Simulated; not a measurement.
Molecular dynamics of C2H8AlNO (part 1 of 4)

The run: molecular dynamics of C2H8AlNO. Method and program: RKS CAM-B3LYP-D4/6-31G.

It belongs to a series of runs on one base structure; here: dynamics from the start. Figures and captions count atoms from 1; the log counts them from 0 in places.

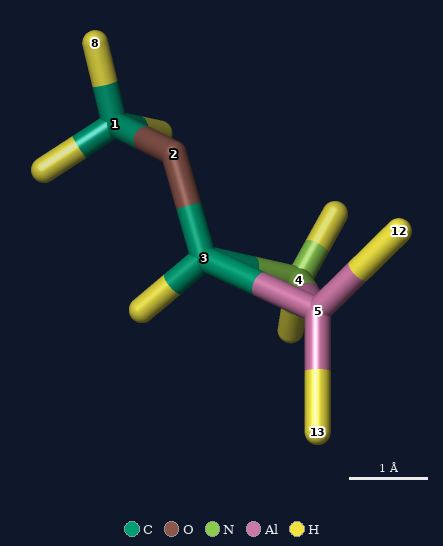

**Figure 1.** The starting structure (stick view, seen at a tilt; atoms are numbered from 1 in the order of the input). Sticks mark near contacts. Bond lengths as drawn: Al–C 1.97 Å, Al–H 1.60 Å, Al–N 2.06 Å, C–H 1.09 to 1.10 Å, C–N 1.56 Å, C–O 1.41 to 1.45 Å and H–N 1.01 to 1.02 Å.

**Summary**

- outcome: finished
- mean temperature over the second half: 480 K
- trajectory: 150 steps, 75 fs
- ensemble: nvt_langevin
- temperature in the input: 700.0 K
- time step: 0.5 fs
- potential energy (last step): −12331.7083 eV
- mean-field energy (last step): −12331.5005 eV
- largest force (length of the vector) (last step): 4.826 eV/Å
- hardware: 1 thread of Arm Neoverse V2, 24 GiB of memory available, shared host
- wall time: 7.4 min
- peak memory: 0.14 GiB

**Remarks**

So short a trajectory is not equilibrated. The logged temperature at the start can lie below the typed one, since it is counted over all degrees of freedom. The mean temperature stays far from the 700 K of the thermostat over the second half: the run isn't equilibrated.

**Input**
```yaml
crystal:
  periodic: [false, false, false]
  atoms:
    - { symbol: C, position_ang: [-1.512697, -1.26015, -0.762682] }
    - { symbol: O, position_ang: [-1.130306, -0.380149, 0.324007] }
    - { symbol: C, position_ang: [0.258602, -0.227774, 0.516813] }
    - { symbol: "N", position_ang: [0.874624, 0.769542, -0.506475] }
    - { symbol: Al, position_ang: [1.076829, 1.283775, 1.479755] }
    - { symbol: H, position_ang: [-1.172753, -0.874304, -1.731538] }
    - { symbol: H, position_ang: [-1.098746, -2.264173, -0.611598] }
    - { symbol: H, position_ang: [-2.600437, -1.30606, -0.753186] }
    - { symbol: H, position_ang: [0.800926, -1.174692, 0.421147] }
    - { symbol: H, position_ang: [1.585188, 0.426656, -1.143802] }
    - { symbol: H, position_ang: [0.168275, 1.322478, -0.98528] }
    - { symbol: H, position_ang: [0.197234, 2.583887, 1.767499] }
    - { symbol: H, position_ang: [2.573761, 1.066265, 2.00014] }
basis:
  gaussian: { orbitals: "6-31G" }
hamiltonian:
  xc: cam_b3lyp
  dispersion: d4
md:
  timestep: 0.5
  n_steps: 150
  ensemble: nvt_langevin
  temperature: 700.0
  initial_velocities: maxwell_boltzmann
  seed: 878268
  friction: 0.005
scf:
  lower_state_search: "off"
```

Launched with:
```bash
dft run input.yaml --threads 1 --pin off --max-ram 2048MiB --backend cpu --events-out ev --progress --plain --runs-dir out
```

**What the program printed**
```
Engine: dft, aarch64-unknown-linux-gnu
Functional definition: CAM-B3LYP
  parameter alpha = 0.19
  parameter beta = 0.46
  parameter omega = 0.33/bohr
  parameter ac = 0.81
  exchange = (1 - alpha - beta)*b88_x + beta*b88_x_sr(omega) + alpha*exact_x + beta*exact_x_lr(omega)
  correlation = (1 - ac)*vwn5_c + ac*lyp_c
these checks for a lower state are left out or cut short: stability, starts, cluster_reference, orbital_swaps, neighbouring_geometries, increment
936 factors; integrals over basis functions are off by at most 1.6e-4 eV
386 factors; integrals over basis functions are off by at most 5.6e-7 eV
mean field evaluation 1: about -12327.7954 eV, gradient 4.5e1 eV
mean field evaluation 2: about -12327.4210 eV, gradient 4.8e1 eV
mean field evaluation 4: about -12332.0542 eV, gradient 1.8e0 eV
mean field evaluation 8: about -12332.0491 eV, gradient 1.6e-1 eV
mean field evaluation 16: about -12332.0492 eV, gradient 8.7e-6 eV
mean field -12332.04915219 eV, -453.1944473797 hartree, gradient 8.7e-6 eV, S^2 0.000000; 0 other end points of the search recorded, 0 dependent functions left out
the calculation of the forces begins
reference -12332.04928677 eV, -453.1944523254 hartree; 24, 24 occupied and 41, 41 virtual orbitals, 936 factors
md step     0: t =     0.00 fs  T =   646.2 K  F+E_penalty+E_count = -12332.25560700 eV  E_kin = 1.085784 eV  (14 SCF iters)
these checks for a lower state are left out or cut short: stability, starts, cluster_reference, orbital_swaps, neighbouring_geometries, increment
936 factors; integrals over basis functions are off by at most 1.6e-4 eV
386 factors; integrals over basis functions are off by at most 5.6e-7 eV
mean field -12332.02138776 eV, -453.1934270560 hartree, gradient 2.2e-6 eV, S^2 0.000000; 0 other end points of the search recorded, 0 dependent functions left out
the calculation of the forces begins
reference -12332.02152223 eV, -453.1934319976 hartree; 24, 24 occupied and 41, 41 virtual orbitals, 936 factors
md step     1: t =     0.50 fs  T =   620.9 K  F+E_penalty+E_count = -12332.22766877 eV  E_kin = 1.043360 eV  (22 SCF iters, 3 dispersion substeps)
[... from here on the SCF iterations and repeated set-up lines of each step are left out, up to the last step ...]
md step     2: t =     1.00 fs  T =   564.9 K  F+E_penalty+E_count = -12332.15597713 eV  E_kin = 0.949189 eV  (22 SCF iters, 3 dispersion substeps)
md step     3: t =     1.50 fs  T =   538.0 K  F+E_penalty+E_count = -12332.06106368 eV  E_kin = 0.903991 eV  (22 SCF iters, 3 dispersion substeps)
md step     4: t =     2.00 fs  T =   474.8 K  F+E_penalty+E_count = -12331.96236594 eV  E_kin = 0.797882 eV  (22 SCF iters, 3 dispersion substeps)
md step     5: t =     2.50 fs  T =   410.7 K  F+E_penalty+E_count = -12331.87250564 eV  E_kin = 0.690088 eV  (22 SCF iters, 3 dispersion substeps)
md step     6: t =     3.00 fs  T =   360.4 K  F+E_penalty+E_count = -12331.80032917 eV  E_kin = 0.605567 eV  (22 SCF iters, 3 dispersion substeps)
md step     7: t =     3.50 fs  T =   327.3 K  F+E_penalty+E_count = -12331.75437553 eV  E_kin = 0.549907 eV  (22 SCF iters, 3 dispersion substeps)
md step     8: t =     4.00 fs  T =   329.5 K  F+E_penalty+E_count = -12331.73721457 eV  E_kin = 0.553666 eV  (22 SCF iters, 3 dispersion substeps)
md step     9: t =     4.50 fs  T =   334.9 K  F+E_penalty+E_count = -12331.73880400 eV  E_kin = 0.562685 eV  (22 SCF iters, 3 dispersion substeps)
md step    10: t =     5.00 fs  T =   346.9 K  F+E_penalty+E_count = -12331.73997833 eV  E_kin = 0.582841 eV  (22 SCF iters, 3 dispersion substeps)
md step    11: t =     5.50 fs  T =   333.0 K  F+E_penalty+E_count = -12331.72383419 eV  E_kin = 0.559561 eV  (22 SCF iters, 3 dispersion substeps)
md step    12: t =     6.00 fs  T =   308.8 K  F+E_penalty+E_count = -12331.68416056 eV  E_kin = 0.518818 eV  (22 SCF iters, 3 dispersion substeps)
md step    13: t =     6.50 fs  T =   283.5 K  F+E_penalty+E_count = -12331.62739549 eV  E_kin = 0.476386 eV  (22 SCF iters, 3 dispersion substeps)
md step    14: t =     7.00 fs  T =   264.0 K  F+E_penalty+E_count = -12331.57677052 eV  E_kin = 0.443653 eV  (22 SCF iters, 3 dispersion substeps)
md step    15: t =     7.50 fs  T =   242.9 K  F+E_penalty+E_count = -12331.56184546 eV  E_kin = 0.408144 eV  (22 SCF iters, 3 dispersion substeps)
md step    16: t =     8.00 fs  T =   252.8 K  F+E_penalty+E_count = -12331.59305146 eV  E_kin = 0.424726 eV  (22 SCF iters, 3 dispersion substeps)
md step    17: t =     8.50 fs  T =   300.3 K  F+E_penalty+E_count = -12331.66947825 eV  E_kin = 0.504700 eV  (22 SCF iters, 3 dispersion substeps)
md step    18: t =     9.00 fs  T =   351.5 K  F+E_penalty+E_count = -12331.76528378 eV  E_kin = 0.590706 eV  (22 SCF iters, 3 dispersion substeps)
md step    19: t =     9.50 fs  T =   407.8 K  F+E_penalty+E_count = -12331.84707089 eV  E_kin = 0.685260 eV  (22 SCF iters, 3 dispersion substeps)
md step    20: t =    10.00 fs  T =   430.2 K  F+E_penalty+E_count = -12331.89478453 eV  E_kin = 0.722868 eV  (22 SCF iters, 3 dispersion substeps)
md step    21: t =    10.50 fs  T =   453.6 K  F+E_penalty+E_count = -12331.90227100 eV  E_kin = 0.762251 eV  (22 SCF iters, 3 dispersion substeps)
md step    22: t =    11.00 fs  T =   461.8 K  F+E_penalty+E_count = -12331.87663890 eV  E_kin = 0.776072 eV  (22 SCF iters, 3 dispersion substeps)
md step    23: t =    11.50 fs  T =   452.4 K  F+E_penalty+E_count = -12331.83472607 eV  E_kin = 0.760213 eV  (22 SCF iters, 3 dispersion substeps)
md step    24: t =    12.00 fs  T =   427.7 K  F+E_penalty+E_count = -12331.79565266 eV  E_kin = 0.718693 eV  (22 SCF iters, 3 dispersion substeps)
md step    25: t =    12.50 fs  T =   396.7 K  F+E_penalty+E_count = -12331.77482762 eV  E_kin = 0.666683 eV  (21 SCF iters, 3 dispersion substeps)
md step    26: t =    13.00 fs  T =   375.2 K  F+E_penalty+E_count = -12331.77937911 eV  E_kin = 0.630460 eV  (21 SCF iters, 3 dispersion substeps)
md step    27: t =    13.50 fs  T =   395.5 K  F+E_penalty+E_count = -12331.80982957 eV  E_kin = 0.664586 eV  (22 SCF iters, 3 dispersion substeps)
md step    28: t =    14.00 fs  T =   412.3 K  F+E_penalty+E_count = -12331.85592449 eV  E_kin = 0.692767 eV  (22 SCF iters, 3 dispersion substeps)
md step    29: t =    14.50 fs  T =   439.0 K  F+E_penalty+E_count = -12331.89434257 eV  E_kin = 0.737616 eV  (22 SCF iters, 3 dispersion substeps)
md step    30: t =    15.00 fs  T =   447.9 K  F+E_penalty+E_count = -12331.90640148 eV  E_kin = 0.752613 eV  (22 SCF iters, 3 dispersion substeps)
md step    31: t =    15.50 fs  T =   419.4 K  F+E_penalty+E_count = -12331.88278678 eV  E_kin = 0.704827 eV  (22 SCF iters, 3 dispersion substeps)
md step    32: t =    16.00 fs  T =   375.6 K  F+E_penalty+E_count = -12331.82415912 eV  E_kin = 0.631100 eV  (22 SCF iters, 3 dispersion substeps)
md step    33: t =    16.50 fs  T =   330.9 K  F+E_penalty+E_count = -12331.75322035 eV  E_kin = 0.556033 eV  (22 SCF iters, 3 dispersion substeps)
md step    34: t =    17.00 fs  T =   305.8 K  F+E_penalty+E_count = -12331.70760600 eV  E_kin = 0.513927 eV  (21 SCF iters, 3 dispersion substeps)
md step    35: t =    17.50 fs  T =   298.1 K  F+E_penalty+E_count = -12331.70243441 eV  E_kin = 0.500852 eV  (22 SCF iters, 3 dispersion substeps)
md step    36: t =    18.00 fs  T =   323.7 K  F+E_penalty+E_count = -12331.73020616 eV  E_kin = 0.543969 eV  (21 SCF iters, 3 dispersion substeps)
md step    37: t =    18.50 fs  T =   363.5 K  F+E_penalty+E_count = -12331.77172936 eV  E_kin = 0.610768 eV  (21 SCF iters, 3 dispersion substeps)
md step    38: t =    19.00 fs  T =   371.8 K  F+E_penalty+E_count = -12331.80123893 eV  E_kin = 0.624780 eV  (22 SCF iters, 3 dispersion substeps)
md step    39: t =    19.50 fs  T =   385.0 K  F+E_penalty+E_count = -12331.80357675 eV  E_kin = 0.646864 eV  (22 SCF iters, 3 dispersion substeps)
md step    40: t =    20.00 fs  T =   380.1 K  F+E_penalty+E_count = -12331.77733453 eV  E_kin = 0.638782 eV  (22 SCF iters, 3 dispersion substeps)
md step    41: t =    20.50 fs  T =   351.9 K  F+E_penalty+E_count = -12331.73426962 eV  E_kin = 0.591291 eV  (22 SCF iters, 3 dispersion substeps)
md step    42: t =    21.00 fs  T =   317.4 K  F+E_penalty+E_count = -12331.69369254 eV  E_kin = 0.533284 eV  (22 SCF iters, 3 dispersion substeps)
md step    43: t =    21.50 fs  T =   309.8 K  F+E_penalty+E_count = -12331.66671017 eV  E_kin = 0.520654 eV  (22 SCF iters, 3 dispersion substeps)
md step    44: t =    22.00 fs  T =   326.3 K  F+E_penalty+E_count = -12331.65838846 eV  E_kin = 0.548228 eV  (21 SCF iters, 3 dispersion substeps)
md step    45: t =    22.50 fs  T =   351.2 K  F+E_penalty+E_count = -12331.66911207 eV  E_kin = 0.590181 eV  (21 SCF iters, 3 dispersion substeps)
md step    46: t =    23.00 fs  T =   376.4 K  F+E_penalty+E_count = -12331.69063434 eV  E_kin = 0.632532 eV  (21 SCF iters, 3 dispersion substeps)
md step    47: t =    23.50 fs  T =   398.5 K  F+E_penalty+E_count = -12331.71247885 eV  E_kin = 0.669598 eV  (21 SCF iters, 3 dispersion substeps)
md step    48: t =    24.00 fs  T =   401.5 K  F+E_penalty+E_count = -12331.72339617 eV  E_kin = 0.674711 eV  (21 SCF iters, 3 dispersion substeps)
md step    49: t =    24.50 fs  T =   405.4 K  F+E_penalty+E_count = -12331.71274401 eV  E_kin = 0.681269 eV  (21 SCF iters, 3 dispersion substeps)
md step    50: t =    25.00 fs  T =   389.6 K  F+E_penalty+E_count = -12331.67972337 eV  E_kin = 0.654686 eV  (21 SCF iters, 3 dispersion substeps)
md step    51: t =    25.50 fs  T =   356.9 K  F+E_penalty+E_count = -12331.63546235 eV  E_kin = 0.599707 eV  (21 SCF iters, 3 dispersion substeps)
md step    52: t =    26.00 fs  T =   344.3 K  F+E_penalty+E_count = -12331.59986482 eV  E_kin = 0.578623 eV  (21 SCF iters, 3 dispersion substeps)
md step    53: t =    26.50 fs  T =   320.6 K  F+E_penalty+E_count = -12331.58653606 eV  E_kin = 0.538717 eV  (22 SCF iters, 3 dispersion substeps)
md step    54: t =    27.00 fs  T =   341.4 K  F+E_penalty+E_count = -12331.60627689 eV  E_kin = 0.573660 eV  (21 SCF iters, 3 dispersion substeps)
md step    55: t =    27.50 fs  T =   351.9 K  F+E_penalty+E_count = -12331.65924591 eV  E_kin = 0.591322 eV  (22 SCF iters, 3 dispersion substeps)
md step    56: t =    28.00 fs  T =   404.8 K  F+E_penalty+E_count = -12331.72280981 eV  E_kin = 0.680149 eV  (21 SCF iters, 3 dispersion substeps)
md step    57: t =    28.50 fs  T =   439.2 K  F+E_penalty+E_count = -12331.77210088 eV  E_kin = 0.737951 eV  (21 SCF iters, 3 dispersion substeps)
md step    58: t =    29.00 fs  T =   474.2 K  F+E_penalty+E_count = -12331.79662922 eV  E_kin = 0.796886 eV  (22 SCF iters, 3 dispersion substeps)
md step    59: t =    29.50 fs  T =   471.2 K  F+E_penalty+E_count = -12331.79523096 eV  E_kin = 0.791805 eV  (22 SCF iters, 3 dispersion substeps)
md step    60: t =    30.00 fs  T =   471.9 K  F+E_penalty+E_count = -12331.77750460 eV  E_kin = 0.793015 eV  (22 SCF iters, 3 dispersion substeps)
md step    61: t =    30.50 fs  T =   455.3 K  F+E_penalty+E_count = -12331.75809137 eV  E_kin = 0.765151 eV  (22 SCF iters, 3 dispersion substeps)
md step    62: t =    31.00 fs  T =   447.7 K  F+E_penalty+E_count = -12331.74942859 eV  E_kin = 0.752324 eV  (21 SCF iters, 3 dispersion substeps)
md step    63: t =    31.50 fs  T =   454.7 K  F+E_penalty+E_count = -12331.75853792 eV  E_kin = 0.764040 eV  (22 SCF iters, 3 dispersion substeps)
md step    64: t =    32.00 fs  T =   466.1 K  F+E_penalty+E_count = -12331.78706610 eV  E_kin = 0.783239 eV  (22 SCF iters, 3 dispersion substeps)
md step    65: t =    32.50 fs  T =   510.7 K  F+E_penalty+E_count = -12331.82516584 eV  E_kin = 0.858098 eV  (22 SCF iters, 3 dispersion substeps)
md step    66: t =    33.00 fs  T =   517.1 K  F+E_penalty+E_count = -12331.85549339 eV  E_kin = 0.868958 eV  (22 SCF iters, 3 dispersion substeps)
md step    67: t =    33.50 fs  T =   523.2 K  F+E_penalty+E_count = -12331.86509793 eV  E_kin = 0.879245 eV  (22 SCF iters, 3 dispersion substeps)
md step    68: t =    34.00 fs  T =   500.0 K  F+E_penalty+E_count = -12331.84190634 eV  E_kin = 0.840266 eV  (22 SCF iters, 3 dispersion substeps)
md step    69: t =    34.50 fs  T =   472.9 K  F+E_penalty+E_count = -12331.77962540 eV  E_kin = 0.794577 eV  (22 SCF iters, 3 dispersion substeps)
md step    70: t =    35.00 fs  T =   416.1 K  F+E_penalty+E_count = -12331.68708066 eV  E_kin = 0.699127 eV  (22 SCF iters, 3 dispersion substeps)
md step    71: t =    35.50 fs  T =   350.0 K  F+E_penalty+E_count = -12331.58960006 eV  E_kin = 0.588177 eV  (22 SCF iters, 3 dispersion substeps)
md step    72: t =    36.00 fs  T =   318.3 K  F+E_penalty+E_count = -12331.51689725 eV  E_kin = 0.534891 eV  (22 SCF iters, 3 dispersion substeps)
md step    73: t =    36.50 fs  T =   288.0 K  F+E_penalty+E_count = -12331.48904818 eV  E_kin = 0.483921 eV  (22 SCF iters, 3 dispersion substeps)
md step    74: t =    37.00 fs  T =   305.0 K  F+E_penalty+E_count = -12331.51288532 eV  E_kin = 0.512501 eV  (22 SCF iters, 3 dispersion substeps)
md step    75: t =    37.50 fs  T =   349.8 K  F+E_penalty+E_count = -12331.56040656 eV  E_kin = 0.587830 eV  (22 SCF iters, 3 dispersion substeps)
md step    76: t =    38.00 fs  T =   367.9 K  F+E_penalty+E_count = -12331.60062524 eV  E_kin = 0.618176 eV  (22 SCF iters, 3 dispersion substeps)
md step    77: t =    38.50 fs  T =   374.9 K  F+E_penalty+E_count = -12331.62090946 eV  E_kin = 0.630017 eV  (22 SCF iters, 3 dispersion substeps)
md step    78: t =    39.00 fs  T =   378.7 K  F+E_penalty+E_count = -12331.62470215 eV  E_kin = 0.636358 eV  (22 SCF iters, 3 dispersion substeps)
md step    79: t =    39.50 fs  T =   386.0 K  F+E_penalty+E_count = -12331.62533923 eV  E_kin = 0.648585 eV  (21 SCF iters, 3 dispersion substeps)
md step    80: t =    40.00 fs  T =   398.6 K  F+E_penalty+E_count = -12331.63780200 eV  E_kin = 0.669871 eV  (21 SCF iters, 3 dispersion substeps)
md step    81: t =    40.50 fs  T =   434.3 K  F+E_penalty+E_count = -12331.67525038 eV  E_kin = 0.729838 eV  (21 SCF iters, 3 dispersion substeps)
md step    82: t =    41.00 fs  T =   475.4 K  F+E_penalty+E_count = -12331.73767176 eV  E_kin = 0.798862 eV  (21 SCF iters, 3 dispersion substeps)
md step    83: t =    41.50 fs  T =   544.5 K  F+E_penalty+E_count = -12331.81829109 eV  E_kin = 0.914963 eV  (22 SCF iters, 3 dispersion substeps)
md step    84: t =    42.00 fs  T =   586.2 K  F+E_penalty+E_count = -12331.90619355 eV  E_kin = 0.984996 eV  (22 SCF iters, 3 dispersion substeps)
md step    85: t =    42.50 fs  T =   644.7 K  F+E_penalty+E_count = -12331.98610337 eV  E_kin = 1.083300 eV  (21 SCF iters, 3 dispersion substeps)
md step    86: t =    43.00 fs  T =   689.7 K  F+E_penalty+E_count = -12332.03709720 eV  E_kin = 1.158983 eV  (21 SCF iters, 3 dispersion substeps)
md step    87: t =    43.50 fs  T =   674.9 K  F+E_penalty+E_count = -12332.03749090 eV  E_kin = 1.134034 eV  (20 SCF iters, 3 dispersion substeps)
```
